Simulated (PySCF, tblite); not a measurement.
# C₅H₁₁AsO: geometry, infrared bands and NMR shifts

Wanted: the infrared bands and NMR shifts of C₅H₁₁AsO (`C[AsH][C@H](C)C(C)=O`), by calculation.

Computed with tblite 0.8.0 and PySCF 2.14.0, with density-fitted response routines of our own, on a single molecule in the gas phase. Atoms count from 0, in the outputs and in this text.

### 1 The molecule as given

18 atoms, charge 0, multiplicity 1; geometry from: force field or distance geometry start.

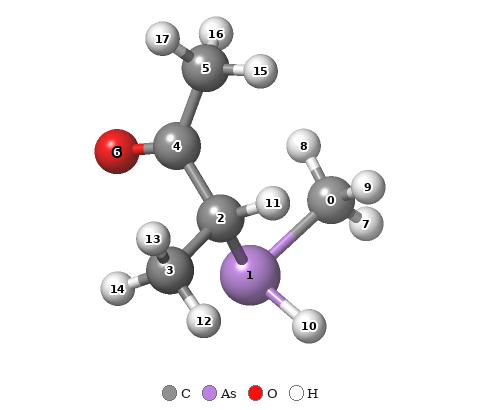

As it starts; carbon grey, arsenic purple, oxygen red, hydrogen white, atoms numbered; sticks join atoms by distance.

### 2 Geometry optimisation with GFN2-xTB

Job settings and geometry (Å):

```
{"job": {"kind": "relax", "xc": "GFN2-xTB", "basis": "xTB"}, "charge": 0, "multiplicity": 1}
C      1.978900     0.334200     1.343000
As     1.578400     1.037700    -0.471000
C     -0.027800    -0.086600    -0.690300
C     -0.457400    -0.077500    -2.170700
C     -1.151800     0.441200     0.186100
C     -1.771000    -0.406000     1.249700
O     -1.558900     1.586600     0.014700
H      2.985800     0.679300     1.660700
H      1.222500     0.721100     2.062000
H      1.938800    -0.773300     1.345500
H      2.505300    -0.028500    -1.146800
H      0.213700    -1.129900    -0.408200
H      0.353900    -0.506300    -2.776200
H     -1.359700    -0.712400    -2.302100
H     -0.676000     0.956500    -2.507900
H     -1.301900    -1.410200     1.306300
H     -1.629100     0.091600     2.240500
H     -2.852600    -0.531400     1.052900
```

Run with:

```console
> OMP_NUM_THREADS=1 python probes_run.py task.json out
```

This one command runs all jobs of the session in turn.

The program printed:

```text
step      E/eV     max force
  0    -618.26367    1.641
  1    -618.34333    1.467
  2    -618.38294    0.646
  3    -618.39628    0.336
  4    -618.40633    0.237
  5    -618.41208    0.258
  6    -618.42129    0.221
  7    -618.42696    0.183
  8    -618.43234    0.170
  9    -618.43677    0.174
 10    -618.44070    0.181
 11    -618.44348    0.112
 12    -618.44543    0.103
 13    -618.44690    0.085
 14    -618.44828    0.103
 15    -618.44960    0.112
 16    -618.45079    0.108
 17    -618.45175    0.084
 18    -618.45250    0.084
 19    -618.45313    0.064
 20    -618.45372    0.061
 21    -618.45427    0.045
 22    -618.45478    0.049
 23    -618.45525    0.052
 24    -618.45567    0.068
 25    -618.45602    0.056
 26    -618.45626    0.045
 27    -618.45644    0.034
 28    -618.45661    0.035
 29    -618.45686    0.047
 30    -618.45718    0.059
 31    -618.45754    0.057
 32    -618.45791    0.056
 33    -618.45831    0.050
 34    -618.45882    0.067
 35    -618.45956    0.092
 36    -618.46055    0.108
 37    -618.46168    0.085
 38    -618.46281    0.073
 39    -618.46391    0.077
 40    -618.46511    0.108
 41    -618.46643    0.116
 42    -618.46757    0.096
 43    -618.46838    0.081
 44    -618.46896    0.077
 45    -618.46931    0.082
 46    -618.46985    0.084
 47    -618.47032    0.061
 48    -618.47111    0.049
 49    -618.47148    0.061
 50    -618.47216    0.068
 51    -618.47279    0.075
 52    -618.47376    0.091
 53    -618.47488    0.093
 54    -618.47578    0.103
 55    -618.47677    0.088
 56    -618.47748    0.071
 57    -618.47866    0.097
 58    -618.47972    0.120
 59    -618.48158    0.134
 60    -618.48332    0.120
 61    -618.48510    0.096
 62    -618.48652    0.098
 63    -618.48749    0.168
 64    -618.48940    0.105
 65    -618.49111    0.087
 66    -618.49267    0.100
 67    -618.49378    0.101
 68    -618.49555    0.124
 69    -618.49741    0.113
 70    -618.49876    0.086
 71    -618.49953    0.079
 72    -618.50028    0.075
 73    -618.50102    0.082
 74    -618.50181    0.081
 75    -618.50276    0.080
 76    -618.50355    0.080
 77    -618.50488    0.071
 78    -618.50581    0.095
 79    -618.50639    0.048
 80    -618.50678    0.043
 81    -618.50716    0.041
 82    -618.50745    0.035
 83    -618.50766    0.025
 84    -618.50779    0.025
 85    -618.50794    0.025
 86    -618.50818    0.030
 87    -618.50850    0.034
 88    -618.50880    0.030
 89    -618.50900    0.028
 90    -618.50916    0.034
 91    -618.50934    0.041
 92    -618.50958    0.043
 93    -618.50986    0.065
 94    -618.51024    0.051
 95    -618.51078    0.046
 96    -618.51131    0.046
 97    -618.51191    0.064
 98    -618.51251    0.093
 99    -618.51273    0.095
100    -618.51343    0.046
101    -618.51386    0.045
102    -618.51437    0.052
103    -618.51476    0.049
104    -618.51512    0.043
105    -618.51542    0.033
106    -618.51563    0.031
107    -618.51581    0.030
108    -618.51599    0.025
109    -618.51616    0.025
110    -618.51631    0.024
111    -618.51644    0.027
112    -618.51655    0.040
113    -618.51661    0.018
114    -618.51668    0.030
115    -618.51674    0.031
116    -618.51682    0.024
117    -618.51687    0.020
118    -618.51694    0.023
119    -618.51701    0.025
120    -618.51713    0.025
121    -618.51726    0.029
122    -618.51736    0.022
123    -618.51743    0.019
124    -618.51749    0.019
125    -618.51755    0.013
126    -618.51761    0.014
127    -618.51765    0.011
128    -618.51767    0.009
```

Hardware: 1 thread of Arm Neoverse N1, shared host.

The steps of the relaxation: (not every step is listed)

```
step  energy from step 0 (eV)  largest force (eV/Å)
   0                   0.0000                1.6409
   1                  -0.0797                1.4665
   2                  -0.1193                0.6463
   3                  -0.1326                0.3364
   4                  -0.1427                0.2375
   5                  -0.1484                0.2577
   6                  -0.1576                0.2213
   7                  -0.1633                0.1833
   8                  -0.1687                0.1699
  19                  -0.1895                0.0641
  30                  -0.1935                0.0589
  41                  -0.2028                0.1158
  52                  -0.2101                0.0907
  63                  -0.2238                0.1685
  74                  -0.2381                0.0807
  85                  -0.2443                0.0254
  96                  -0.2476                0.0461
 107                  -0.2521                0.0302
 118                  -0.2533                0.0232
 123                  -0.2538                0.0189
 124                  -0.2538                0.0186
 125                  -0.2539                0.0134
 126                  -0.2539                0.0137
 127                  -0.2540                0.0114
 128                  -0.2540                0.0094
```

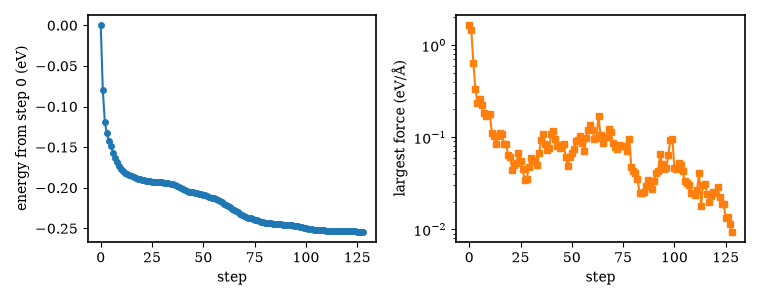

Energy and largest force along the relaxation.

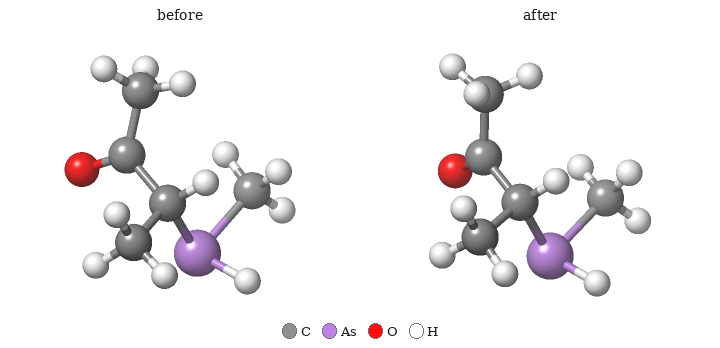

The geometry before (left) and after (right).

Close pairs (by a distance rule), those that changed most:

```
   bond  before (Å)  after (Å)  change (Å)
As1–H10       1.566      1.517      -0.049
 As1–C2       1.973      2.006      +0.033
 C5–H16       1.118      1.087      -0.031
  C0–H8       1.113      1.090      -0.023
  C2–C4       1.520      1.498      -0.022
  C0–H7       1.111      1.090      -0.021
 C3–H13       1.111      1.091      -0.020
 C5–H15       1.110      1.090      -0.020
```

The next job starts from the end point, and lists it.

### 3 Infrared spectrum with GFN2-xTB

Job settings and geometry (Å):

```
{"job": {"kind": "ir", "xc": "GFN2-xTB", "basis": "xTB"}, "charge": 0, "multiplicity": 1}
C      2.125097     0.386768     1.311645
As     1.620490     0.974137    -0.501028
C     -0.029497    -0.157121    -0.643075
C     -0.603678    -0.077062    -2.058199
C     -0.986087     0.473482     0.321863
C     -1.897524    -0.452446     1.080732
O     -0.994813     1.672886     0.480199
H      3.169586     0.628430     1.506080
H      1.514488     0.918600     2.041100
H      1.983297    -0.685972     1.442127
H      2.480533    -0.068198    -1.190843
H      0.159211    -1.204541    -0.381895
H      0.139467    -0.415262    -2.781404
H     -1.495536    -0.696823    -2.158294
H     -0.865906     0.954741    -2.291360
H     -1.299084    -1.039339     1.777266
H     -2.639409     0.114889     1.637040
H     -2.389393    -1.140846     0.396390
```

The program printed:

```text
mode    cm-1     km/mol
  1      30.7      5.85
  2      66.3      1.88
  3     125.6      1.74
  4     130.6      4.06
  5     170.3      3.21
  6     177.5      0.11
  7     220.0      3.95
  8     223.3      0.42
  9     265.5      0.94
 10     319.8      5.80
 11     517.2      6.30
 12     572.8     53.52
 13     585.4      7.11
 14     637.4     30.44
 15     667.7      4.70
 16     729.5     56.48
 17     806.1     35.67
 18     849.4     18.64
 19     895.6     77.22
 20     960.0     15.19
 21     988.9     34.97
 22     998.8      5.77
 23    1059.9      3.70
 24    1076.9     12.58
 25    1133.4     70.96
 26    1207.8     48.59
 27    1284.1     61.22
 28    1307.3      2.22
 29    1365.2     35.65
 30    1400.1      1.48
 31    1451.2      9.85
 32    1453.9      0.87
 33    1458.9     10.55
 34    1464.6      3.17
 35    1485.3      5.70
 36    1489.1      7.25
 37    1736.7    236.13
 38    1847.0    819.26
 39    2896.3     39.32
 40    2973.9     25.20
 41    2986.4     58.97
 42    2986.4     12.53
 43    2991.3      6.84
 44    2992.8     57.88
 45    3006.3      5.15
 46    3008.7     19.96
 47    3025.8      8.90
 48    3049.4     14.37
```

The strongest bands and the atoms that carry them (share of the mass-weighted mode):

```
cm⁻¹  km/mol                                atoms
 730    56.5                    H10 64 %, C5 11 %
 896    77.2  H10 36 %, H8 27 %, C0 15 %, H9 14 %
1133    71.0          H11 42 %, C4 20 %, H16 13 %
1284    61.2           H11 41 %, C2 26 %, C4 16 %
1737   236.1                     C4 62 %, O6 36 %
1847   819.3                             H10 98 %
2986    59.0          H12 58 %, H13 20 %, H8 12 %
2993    57.9                   H13 63 %, H12 18 %
```

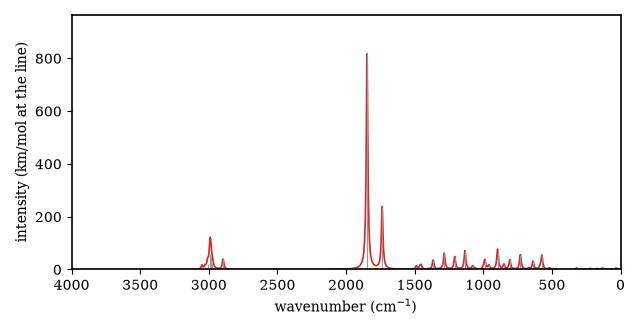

The infrared spectrum from these modes, unscaled. Lines are broadened to a width of 14 cm⁻¹ (Lorentzian).

### 4 NMR shieldings: PBE0/pcSseg-1

The job, as its differences from that of step 3:

```diff
@@ -1,2 +1,2 @@
-{"job": {"kind": "ir", "xc": "GFN2-xTB", "basis": "xTB"}, "charge": 0, "multiplicity": 1}
+{"job": {"kind": "nmr", "xc": "PBE0", "basis": "pcSseg-1"}, "charge": 0, "multiplicity": 1}
 C      2.125097     0.386768     1.311645
```

Method: GIAO PBE0/pcSseg-1 NMR shielding, non-relativistic, gas phase.

The program printed:

```text
coarse grid: 65608 points
cycle   1  E = -2507.2311730452  dE = -1.457e-01  |g| = 1.057e+00  |ddm| = 3.807e+00
cycle   2  E = -2506.8433188028  dE =  3.879e-01  |g| = 1.695e+00  |ddm| = 2.520e+00
cycle   3  E = -2507.3578982097  dE = -5.146e-01  |g| = 3.847e-01  |ddm| = 2.138e+00
cycle   4  E = -2507.3836337605  dE = -2.574e-02  |g| = 9.096e-02  |ddm| = 3.316e-01
cycle   5  E = -2507.3851329668  dE = -1.499e-03  |g| = 2.376e-02  |ddm| = 1.141e-01
cycle   6  E = -2507.3852814684  dE = -1.485e-04  |g| = 6.659e-03  |ddm| = 3.302e-02
cycle   7  E = -2507.3852914494  dE = -9.981e-06  |g| = 1.800e-03  |ddm| = 6.473e-03
final grid: 139416 points
cycle   8  E = -2507.3853676692  dE =  8.056e-07  |g| = 2.877e-03  |ddm| = 5.920e-03
cycle   9  E = -2507.3853638133  dE =  3.856e-06  |g| = 5.374e-03  |ddm| = 7.044e-03
cycle  10  E = -2507.3853693495  dE = -5.536e-06  |g| = 5.965e-04  |ddm| = 4.551e-03
cycle  11  E = -2507.3853694292  dE = -7.962e-08  |g| = 6.723e-05  |ddm| = 5.483e-04
cycle  12  E = -2507.3853694300  dE = -8.663e-10  |g| = 1.432e-05  |ddm| = 7.495e-05
converged SCF energy = -2507.3853694300

GIAO shielding tensors (ppm)
atom      isotropic    diamagn.    paramagn.     s11        s22        s33       span
  0 C      181.561     249.270     -67.709    166.480    185.320    192.882     26.401
  1 As    1509.058    2874.225   -1365.167   1377.415   1497.403   1652.355    274.940
  2 C      134.501     252.036    -117.535    113.660    130.850    158.993     45.333
  3 C      166.753     245.749     -78.996    153.702    159.753    186.803     33.102
  4 C      -33.443     251.862    -285.305   -119.280    -83.925    102.876    222.156
  5 C      154.026     252.297     -98.271    129.860    140.917    191.300     61.440
  6 O     -328.447     402.269    -730.715   -896.610   -426.985    338.256   1234.866
  7 H       30.889      28.442       2.447     25.308     27.204     40.155     14.847
  8 H       30.867      30.728       0.139     25.975     29.192     37.433     11.458
  9 H       30.564      31.476      -0.912     25.023     28.649     38.021     12.998
 10 H       28.366      31.088      -2.722     21.878     24.512     38.708     16.830
 11 H       28.593      35.069      -6.476     25.812     27.159     32.809      6.997
 12 H       30.247      29.828       0.419     25.231     28.849     36.660     11.428
 13 H       30.121      29.540       0.581     24.927     28.222     37.214     12.287
 14 H       30.356      29.956       0.401     26.070     29.161     35.839      9.769
 15 H       29.698      30.967      -1.268     26.546     29.562     32.987      6.441
 16 H       29.632      29.042       0.590     26.017     27.382     35.497      9.481
 17 H       29.124      30.371      -1.247     25.554     29.328     32.489      6.935
```

Wall time 64 s (1 thread of Arm Neoverse N1, shared host); peak memory 1 GiB.

Shifts follow as δ = σ(reference) − σ, with reference shieldings (ppm) from runs at the same level and on the same kind of geometry: 1H TMS 31.72, 13C TMS 186.9, 17O H2O 336.1, 75As AsH3 1989. The references are single molecules in the gas phase, so shifts against H2O, NH3, PH3, H3PO4 or CFCl3 are not on the usual liquid scales and can be off by tens of ppm. Shifts against hydride references such as AlH4− lie on their own scale. Atoms listed in one row are averaged.

```
        atoms                                          environment  σ (ppm)  δ (ppm)
           C4                               ketone carbonyl carbon    -33.4    220.4
           C2                 sp3 CH bonded to As, α to a carbonyl    134.5     52.4
           C5                        methyl carbon α to a carbonyl    154.0     32.9
           C3                                        methyl carbon    166.8     20.2
           C0                           methyl carbon bonded to As    181.6      5.4
          H10                 hydrogen on an arsenic bonded to 2 C    28.37     3.35
          H11  hydrogen on an sp3 CH bonded to As, α to a carbonyl    28.59     3.12
H15, H16, H17          hydrogen on a methyl carbon α to a carbonyl    29.48     2.23
H12, H13, H14                          hydrogen on a methyl carbon    30.24     1.48
   H7, H8, H9             hydrogen on a methyl carbon bonded to As    30.77     0.94
          As1                             arsenic bonded to 2 C, H     1509      480
           O6                                        ketone oxygen   -328.4    664.5
```

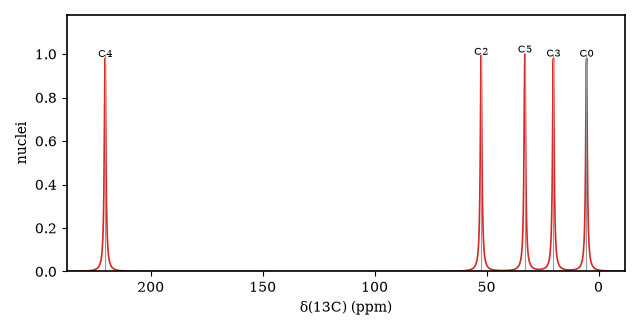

13C lines at the computed shifts, without couplings. Lines are broadened to a width of 0.86 ppm (Lorentzian).

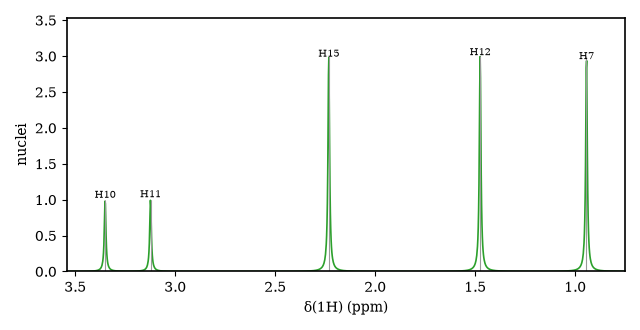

1H lines at the computed shifts, without couplings. Lines are broadened to a width of 0.01 ppm (Lorentzian).

The run also stored atomic charges by several schemes (e):

```
atoms  Mulliken    IAO  Hirshfeld  ESP fit
   C0     -0.44  -0.61      -0.18    -0.15
  As1      0.15   0.40       0.18    -0.13
   C2     -0.51  -0.32      -0.08    -0.11
   C3     -0.19  -0.41      -0.12    -0.62
   C4      0.21   0.39       0.17     0.80
   C5     -0.23  -0.47      -0.12    -0.63
   O6     -0.36  -0.42      -0.23    -0.53
```

Mulliken charges:

C0 -0.44; As1 0.15; C2 -0.51; C3 -0.19; C4 0.21; C5 -0.23; O6 -0.36; H7 0.15; H8 0.15; H9 0.13; H10 0.02; H11 0.13; H12 0.13; H13 0.12; H14 0.13; H15 0.14; H16 0.14; H17 0.13

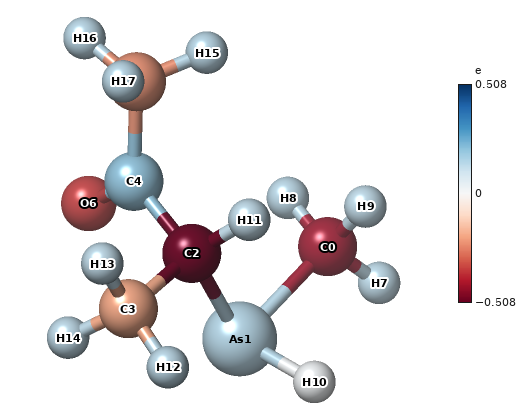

Mulliken charges, as colours on the atoms.

Mayer bond orders: C0–As1 1.03, As1–C2 0.95, C2–C3 1.00, C2–C4 0.87, C4–C5 1.01, C4–O6 1.99.

### 5 What came out

```
                                                              quantity                             value
                             strongest single infrared mode (GFN2-xTB)             1847 cm⁻¹, 819 km/mol
                                          zero-point energy (GFN2-xTB)                     90.2 kcal/mol
                                13C shifts against TMS (PBE0/pcSseg-1)  220.4, 52.4, 32.9, 20.2, 5.4 ppm
1H shifts against TMS (PBE0/pcSseg-1, means over atoms taken as alike)  3.35, 3.12, 2.23, 1.48, 0.94 ppm
                              75As shifts against AsH3 (PBE0/pcSseg-1)                           480 ppm
                                17O shifts against H2O (PBE0/pcSseg-1)                         664.5 ppm
```

**Reading.** Relaxing lowered the energy by 0.254 eV in 128 steps; the close pair that moved most is As1–H10, from 1.566 to 1.517 Å. No mode is imaginary among the 48: a minimum at this level. The strongest single mode, at 1847 cm⁻¹, moves mainly H10. Unscaled tight-binding wavenumbers are off by several per cent, some by more. Its intensities can rank the bands wrongly. C4 (ketone carbonyl carbon) lies farthest downfield among carbon, at 220.4 ppm; the double bond to the heteroatom, with no lone-pair donor beside it, deshields it most. At PBE0/pcSseg-1: Shielding is most anisotropic at O6 (span 1235 ppm, paramagnetic term -731 ppm). Spin-orbit coupling is left out, which matters for shieldings and couplings at and beside the heavy atoms.
